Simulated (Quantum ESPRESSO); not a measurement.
# Cu3Ni: parallel moments in the primitive cell

Does Cu3Ni keep a moment from a parallel start?

Main program and level: Quantum ESPRESSO 7.5; PBE; plane waves with GBRV 1.5 PBE potentials, no spin-orbit coupling.

## Step 1: Set-up

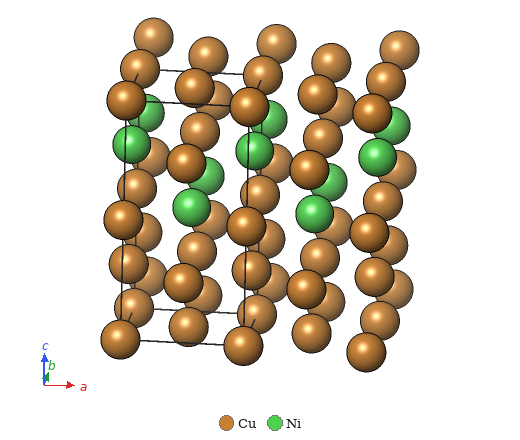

The cell as given, slightly off an axis (copper orange, nickel green). 2×2×1 cells are drawn. Some periodic images of atoms are drawn too.

The cell was typed by rule, not taken from a database of measured structures.

## Step 2: Run 1, typed as ferro ++

The signs are those of the starting moments on the seeded atoms, the atoms that are given a moment.

Input file pw.in:

```
&CONTROL
  calculation = 'scf'
  prefix = 'pwscf'
  outdir = './tmp'
  pseudo_dir = './pseudo'
  disk_io = 'nowf'
/
&SYSTEM
  ibrav = 0
  celldm(1) = 8
  nat = 8
  ntyp = 2
  ecutwfc = 40
  ecutrho = 280
  nbnd = 92
  occupations = 'smearing'
  smearing = 'fd'
  degauss = 0.00367493
  nspin = 2
  starting_magnetization(1) = 0
  starting_magnetization(2) = 0.0389
/
&ELECTRONS
  conv_thr = 1.6d-08
  electron_maxstep = 150
  mixing_beta = 0.3
/
ATOMIC_SPECIES
Cu     63.5460 cu_pbe_v1.2.uspp.F.UPF
Ni     58.6934 ni_pbe_v1.4.uspp.F.UPF
CELL_PARAMETERS alat
   0.8485460838984    0.0000000000000    0.0000000000000
   0.0000000000000    0.8485460838984    0.0000000000000
   0.0000000000000    0.0000000000000    1.6970921677967
ATOMIC_POSITIONS crystal
Cu      0.0000000000    0.0000000000    0.0000000000
Cu      0.5000000000    0.5000000000    0.0000000000
Cu      0.5000000000    0.0000000000    0.2500000000
Cu      0.0000000000    0.5000000000    0.2500000000
Cu      0.0000000000    0.0000000000    0.5000000000
Ni      0.5000000000    0.5000000000    0.5000000000
Cu      0.5000000000    0.0000000000    0.7500000000
Ni      0.0000000000    0.5000000000    0.7500000000
K_POINTS automatic
9 9 5 0 0 0
```

Run with:

```bash
OMP_NUM_THREADS=1 mpirun -n 4 pw.x -nk 4 -in pw.in > pw.out
```

What it wrote:

```text
Program PWSCF v.7.5 starts

     Message from routine setup:
     using ibrav=0 with symmetry is DISCOURAGED, use correct ibrav instead

     K-points division:     npool     =       4
     Subspace diagonalization in iterative solution of the eigenvalue problem:

     G-vector sticks info
     --------------------
     sticks:   dense  smooth     PW     G-vecs:    dense   smooth      PW
     Sum        1033     593    177                49609    21455    3541

     Using Slab Decomposition

     bravais-lattice index     =            0
     lattice parameter (alat)  =       8.0000  a.u.
     unit-cell volume          =     625.6425 (a.u.)^3
     number of atoms/cell      =            8
     number of atomic types    =            2
     number of electrons       =       150.00
     number of Kohn-Sham states=           92
     kinetic-energy cutoff     =      40.0000  Ry
     charge density cutoff     =     280.0000  Ry
     scf convergence threshold =      1.6E-08
     mixing beta               =       0.3000
     number of iterations used =            8  plain     mixing
     Exchange-correlation=  SLA  PW   PBX  PBC
                           (   1   4   3   4   0   0   0)

     celldm(1)=   8.000000  celldm(2)=   0.000000  celldm(3)=   0.000000
     celldm(4)=   0.000000  celldm(5)=   0.000000  celldm(6)=   0.000000

     crystal axes: (cart. coord. in units of alat)
               a(1) = (   0.848546   0.000000   0.000000 )
               a(2) = (   0.000000   0.848546   0.000000 )
               a(3) = (   0.000000   0.000000   1.697092 )

     reciprocal axes: (cart. coord. in units 2 pi/alat)
               b(1) = (  1.178486  0.000000  0.000000 )
               b(2) = (  0.000000  1.178486  0.000000 )
               b(3) = (  0.000000  0.000000  0.589243 )

     PseudoPot. # 1 for Cu read from file:
     cu_pbe_v1.2.uspp.F.UPF
     Pseudo is Ultrasoft + core correction, Zval = 19.0
     Generated by new atomic code, or converted to UPF format
     Using radial grid of  867 points,  6 beta functions with:
                l(1) =   0
                l(2) =   0
                l(3) =   1
                l(4) =   1
                l(5) =   2
                l(6) =   2
     Q(r) pseudized with  8 coefficients,  rinner =    1.150   1.150   1.150
                                                       1.150   1.150

     PseudoPot. # 2 for Ni read from file:
     ni_pbe_v1.4.uspp.F.UPF
     Pseudo is Ultrasoft + core correction, Zval = 18.0
     Generated by new atomic code, or converted to UPF format
     Using radial grid of  865 points,  6 beta functions with:
                l(1) =   0
                l(2) =   0
                l(3) =   1
                l(4) =   1
                l(5) =   2
                l(6) =   2
     Q(r) pseudized with 10 coefficients,  rinner =    0.980   0.980   0.980
                                                       0.980   0.980

     atomic species   valence    mass     pseudopotential
     Cu               19.00    63.54600     Cu( 1.00)
     Ni               18.00    58.69340     Ni( 1.00)

     Starting magnetic structure
     atomic species   magnetization
     Cu              0.000
     Ni              0.039

      8 Sym. Ops., with inversion, found ( 4 have fractional translation)

   Cartesian axes

     site n.     atom                  positions (alat units)
         1        Cu     tau(   1) = (   0.0000000   0.0000000   0.0000000  )
         2        Cu     tau(   2) = (   0.4242730   0.4242730   0.0000000  )
         3        Cu     tau(   3) = (   0.4242730   0.0000000   0.4242730  )
         4        Cu     tau(   4) = (   0.0000000   0.4242730   0.4242730  )
         5        Cu     tau(   5) = (   0.0000000   0.0000000   0.8485461  )
         6        Ni     tau(   6) = (   0.4242730   0.4242730   0.8485461  )
         7        Cu     tau(   7) = (   0.4242730   0.0000000   1.2728191  )
         8        Ni     tau(   8) = (   0.0000000   0.4242730   1.2728191  )

     number of k points=    75  Fermi-Dirac smearing, width (Ry)=  0.0037
                       cart. coord. in units 2pi/alat
        k(    1) = (   0.0000000   0.0000000   0.0000000), wk =   0.0024691
        k(    2) = (   0.0000000   0.0000000   0.1178486), wk =   0.0049383
        k(    3) = (   0.0000000   0.0000000   0.2356973), wk =   0.0049383
        k(    4) = (   0.0000000   0.1309429   0.0000000), wk =   0.0049383
        k(    5) = (   0.0000000   0.1309429   0.1178486), wk =   0.0098765
        [... 70 further k-points ...]

     Dense  grid:    49609 G-vectors     FFT dimensions: (  40,  40,  80)

     Smooth grid:    21455 G-vectors     FFT dimensions: (  30,  27,  60)

     Check: negative core charge=   -0.000008
     Generating pointlists ...
     new r_m :   0.2475 (alat units)  1.9800 (a.u.) for type    1
     new r_m :   0.2475 (alat units)  1.9800 (a.u.) for type    2

     Initial potential from superposition of free atoms

     starting charge     140.0000, renormalised to     150.0000
     Starting wfcs are  104 randomized atomic wfcs

     Self-consistent Calculation

     iteration #  1     ecut=    40.00 Ry     beta= 0.30
     Davidson diagonalization with overlap
     ethr =  1.00E-02,  avg # of iterations =  3.1

     total energy              =   -3048.96060741 Ry
     estimated scf accuracy    <     169.56761573 Ry

     total magnetization       =     0.68 Bohr mag/cell
     absolute magnetization    =     0.71 Bohr mag/cell

     iteration #  2     ecut=    40.00 Ry     beta= 0.30
     Davidson diagonalization with overlap
     ethr =  1.00E-02,  avg # of iterations =  6.6

     total energy              =   -3047.46321430 Ry
     estimated scf accuracy    <     751.44578947 Ry

     total magnetization       =     0.07 Bohr mag/cell
     absolute magnetization    =     0.08 Bohr mag/cell

     iteration #  3     ecut=    40.00 Ry     beta= 0.30
     Davidson diagonalization with overlap
     ethr =  1.00E-02,  avg # of iterations =  5.4

     total energy              =   -3107.60236289 Ry
     estimated scf accuracy    <      26.88455260 Ry

     total magnetization       =     0.03 Bohr mag/cell
     absolute magnetization    =     0.15 Bohr mag/cell

     [... further iterations left out ...]

     iteration # 18     ecut=    40.00 Ry     beta= 0.30
     Davidson diagonalization with overlap
     ethr =  3.41E-10,  avg # of iterations =  2.2

     total energy              =   -3109.23940155 Ry
     estimated scf accuracy    <       0.00000021 Ry

     total magnetization       =    -0.00 Bohr mag/cell
     absolute magnetization    =     0.00 Bohr mag/cell

     iteration # 19     ecut=    40.00 Ry     beta= 0.30
     Davidson diagonalization with overlap
     ethr =  1.38E-10,  avg # of iterations =  1.8

     total energy              =   -3109.23940159 Ry
     estimated scf accuracy    <       0.00000018 Ry

     total magnetization       =    -0.00 Bohr mag/cell
     absolute magnetization    =     0.00 Bohr mag/cell

     iteration # 20     ecut=    40.00 Ry     beta= 0.30
     Davidson diagonalization with overlap
     ethr =  1.18E-10,  avg # of iterations =  1.1

     total energy              =   -3109.23940161 Ry
     estimated scf accuracy    <       0.00000003 Ry

     total magnetization       =    -0.00 Bohr mag/cell
     absolute magnetization    =     0.00 Bohr mag/cell

     iteration # 21     ecut=    40.00 Ry     beta= 0.30
     Davidson diagonalization with overlap
     ethr =  1.87E-11,  avg # of iterations =  1.7

     Magnetic moment per site  (integrated on atomic sphere of radius R)
     atom   1 (R=0.248)  charge= 17.7964  magn= -0.0000
     atom   2 (R=0.248)  charge= 17.7947  magn=  0.0000
     atom   3 (R=0.248)  charge= 17.7964  magn= -0.0000
     atom   4 (R=0.248)  charge= 17.7947  magn=  0.0000
     atom   5 (R=0.248)  charge= 17.7893  magn=  0.0000
     atom   6 (R=0.248)  charge= 16.7834  magn=  0.0001
     atom   7 (R=0.248)  charge= 17.7893  magn=  0.0000
     atom   8 (R=0.248)  charge= 16.7834  magn=  0.0001

     End of self-consistent calculation

     Number of k-points >= 100: set verbosity='high' to print the bands.

     the Fermi energy is    16.2813 ev

!    total energy              =   -3109.23940162 Ry
     estimated scf accuracy    <          7.4E-09 Ry
     smearing contrib. (-TS)   =      -0.00284992 Ry
     internal energy E=F+TS    =   -3109.23655170 Ry

     The total energy is F=E-TS. E is the sum of the following terms:
     one-electron contribution =   -1995.18031814 Ry
     hartree contribution      =    1089.81961532 Ry
     xc contribution           =    -304.03407800 Ry
     ewald contribution        =   -1899.84177087 Ry

     total magnetization       =     0.00 Bohr mag/cell
     absolute magnetization    =     0.00 Bohr mag/cell

     convergence has been achieved in  21 iterations

=------------------------------------------------------------------------------=
   JOB DONE.
=------------------------------------------------------------------------------=
```

Run time: 6.4 min. Hardware: 4 MPI ranks of Intel Xeon at 2.70GHz, shared host; peak memory 1.1 GiB.

Spin moment in the atom's sphere by atom:

| atom | spin moment in the atom's sphere (μB) |
| --- | --- |
| Cu1 | 0.0000 |
| Cu2 | 0.0000 |
| Cu3 | 0.0000 |
| Cu4 | 0.0000 |
| Cu5 | 0.0000 |
| Ni6 | 0.0001 |
| Cu7 | 0.0000 |
| Ni8 | 0.0001 |

Numbers from this step:

```
smearing term TS       : 0.03878 eV
magnetization          : 0 μB
absolute magnetization : 0 μB
final state            : non-magnetic
```

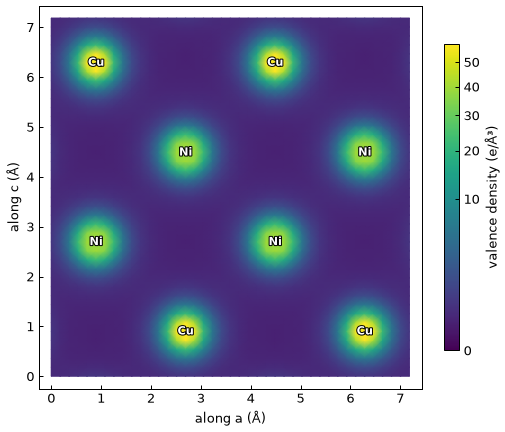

Valence density in the ac plane at fractional y = 0.500, with atoms of Cu and Ni within 0.2 Å of it. It is the smooth field of the valence electrons, not physical close to the nuclei. The map starts off the cell's origin, so that atoms lie inside it. The colour scale is stretched toward low values.

## Step 3: Start 2: no spin polarisation

pw.in, as its differences from that of step 2:

```diff
@@ -14,3 +14,3 @@
   ecutrho = 280
-  nbnd = 92
+  nbnd = 91
   occupations = 'smearing'
@@ -18,5 +18,2 @@
   degauss = 0.00367493
-  nspin = 2
-  starting_magnetization(1) = 0
-  starting_magnetization(2) = 0.0389
 /
```

What it wrote:

```text
[banner, memory and clock lines left out]
Program PWSCF v.7.5 starts

     Message from routine setup:
     using ibrav=0 with symmetry is DISCOURAGED, use correct ibrav instead

     bravais-lattice index     =            0
     lattice parameter (alat)  =       8.0000  a.u.
     unit-cell volume          =     625.6425 (a.u.)^3
     number of atoms/cell      =            8
     number of atomic types    =            2
     number of electrons       =       150.00
     number of Kohn-Sham states=           91
     kinetic-energy cutoff     =      40.0000  Ry
     charge density cutoff     =     280.0000  Ry
     scf convergence threshold =      1.6E-08
     mixing beta               =       0.3000
     number of iterations used =            8  plain     mixing
     Exchange-correlation=  SLA  PW   PBX  PBC
                           (   1   4   3   4   0   0   0)

     celldm(1)=   8.000000  celldm(2)=   0.000000  celldm(3)=   0.000000
     celldm(4)=   0.000000  celldm(5)=   0.000000  celldm(6)=   0.000000

     crystal axes: (cart. coord. in units of alat)
               a(1) = (   0.848546   0.000000   0.000000 )
               a(2) = (   0.000000   0.848546   0.000000 )
               a(3) = (   0.000000   0.000000   1.697092 )

     reciprocal axes: (cart. coord. in units 2 pi/alat)
               b(1) = (  1.178486  0.000000  0.000000 )
               b(2) = (  0.000000  1.178486  0.000000 )
               b(3) = (  0.000000  0.000000  0.589243 )

     PseudoPot. # 1 for Cu read from file:
     cu_pbe_v1.2.uspp.F.UPF
     Pseudo is Ultrasoft + core correction, Zval = 19.0

     PseudoPot. # 2 for Ni read from file:
     ni_pbe_v1.4.uspp.F.UPF
     Pseudo is Ultrasoft + core correction, Zval = 18.0

     atomic species   valence    mass     pseudopotential
     Cu               19.00    63.54600     Cu( 1.00)
     Ni               18.00    58.69340     Ni( 1.00)

      8 Sym. Ops., with inversion, found ( 4 have fractional translation)

   Cartesian axes

     site n.     atom                  positions (alat units)
         1        Cu     tau(   1) = (   0.0000000   0.0000000   0.0000000  )
         2        Cu     tau(   2) = (   0.4242730   0.4242730   0.0000000  )
         3        Cu     tau(   3) = (   0.4242730   0.0000000   0.4242730  )
         4        Cu     tau(   4) = (   0.0000000   0.4242730   0.4242730  )
         5        Cu     tau(   5) = (   0.0000000   0.0000000   0.8485461  )
         6        Ni     tau(   6) = (   0.4242730   0.4242730   0.8485461  )
         7        Cu     tau(   7) = (   0.4242730   0.0000000   1.2728191  )
         8        Ni     tau(   8) = (   0.0000000   0.4242730   1.2728191  )

     number of k points=    75  Fermi-Dirac smearing, width (Ry)=  0.0037
                       cart. coord. in units 2pi/alat
        k(    1) = (   0.0000000   0.0000000   0.0000000), wk =   0.0049383
        k(    2) = (   0.0000000   0.0000000   0.1178486), wk =   0.0098765
        k(    3) = (   0.0000000   0.0000000   0.2356973), wk =   0.0098765
        k(    4) = (   0.0000000   0.1309429   0.0000000), wk =   0.0098765
        k(    5) = (   0.0000000   0.1309429   0.1178486), wk =   0.0197531
        [... 70 further k-points ...]

     Dense  grid:    49609 G-vectors     FFT dimensions: (  40,  40,  80)

     Smooth grid:    21455 G-vectors     FFT dimensions: (  30,  27,  60)

     Check: negative core charge=   -0.000008

     Initial potential from superposition of free atoms

     starting charge     140.0000, renormalised to     150.0000
     Starting wfcs are  104 randomized atomic wfcs

     Self-consistent Calculation

     iteration #  1     ecut=    40.00 Ry     beta= 0.30
     Davidson diagonalization with overlap
     ethr =  1.00E-02,  avg # of iterations =  3.1

     total energy              =   -3048.79789064 Ry
     estimated scf accuracy    <     169.87793510 Ry

     iteration #  2     ecut=    40.00 Ry     beta= 0.30
     Davidson diagonalization with overlap
     ethr =  1.00E-02,  avg # of iterations =  6.6

     total energy              =   -3047.45508613 Ry
     estimated scf accuracy    <     753.11052939 Ry

     [... further iterations left out ...]

     iteration # 16     ecut=    40.00 Ry     beta= 0.30
     Davidson diagonalization with overlap
     ethr =  2.14E-10,  avg # of iterations =  2.0

     total energy              =   -3109.23942006 Ry
     estimated scf accuracy    <       0.00000004 Ry

     iteration # 17     ecut=    40.00 Ry     beta= 0.30
     Davidson diagonalization with overlap
     ethr =  2.89E-11,  avg # of iterations =  1.2

     End of self-consistent calculation

     [... lines left out ...]
     the Fermi energy is    16.2813 ev

!    total energy              =   -3109.23942007 Ry
     estimated scf accuracy    <          2.3E-09 Ry
     smearing contrib. (-TS)   =      -0.00285016 Ry
     internal energy E=F+TS    =   -3109.23656991 Ry

     The total energy is F=E-TS. E is the sum of the following terms:
     one-electron contribution =   -1995.18001366 Ry
     hartree contribution      =    1089.81925486 Ry
     xc contribution           =    -304.03404023 Ry
     ewald contribution        =   -1899.84177087 Ry

     convergence has been achieved in  17 iterations
```

The job ended after 3 min (4 MPI ranks; peak memory 0.7 GiB).

This step gave:

* smearing term TS: 0.03878 eV
* final state: non-magnetic (no spin polarisation)

## Step 4: Energies of the orders

An order is kept where moments of 0.15 μB or more survive with the typed signs; meshes match where a doubled cell samples the same k points as the first cell.

Orders:

| start | final state | typed order kept | energy over the lowest (meV a seeded atom) | largest site moment (μB) | net moment (μB a cell of the first run) | mesh matched | CPU time (s) |
| --- | --- | --- | --- | --- | --- | --- | --- |
| ferro ++ | non-magnetic | no | 0.1256 | 0 | 0 | yes | 1539 |
| no spin polarisation | non-magnetic | - | 0 | 0 | 0 | yes | 711.5 |

## Step 5: What came out

```yaml
state_found: non-magnetic (from ferro ++ and no spin polarisation)
largest_site_moment: 0 μB
```

**Reading.** The lowest state carries no moment, and no start kept one. No opposed start was run, so this says nothing of the order that the crystal takes. The cell was built by rule and the atoms were not relaxed, which can move these energies.

[Logs and program files are shortened in this print: banners, set-up blocks, solver, clock and traceback lines can be left out without a mark of their own.]

[Logs are printed without paths, hosts, clocks, repeated set-up lines and the standing remarks that a program may print on its own settings, such as how far it seeks lower states.]

[Hosts, paths, dates, database ids (printed as entryN), source tags and the programs' standing remarks are cut or masked in the printed files.]

[Where a cell is said to come from a database of computed structures, the database is the Materials Project.]
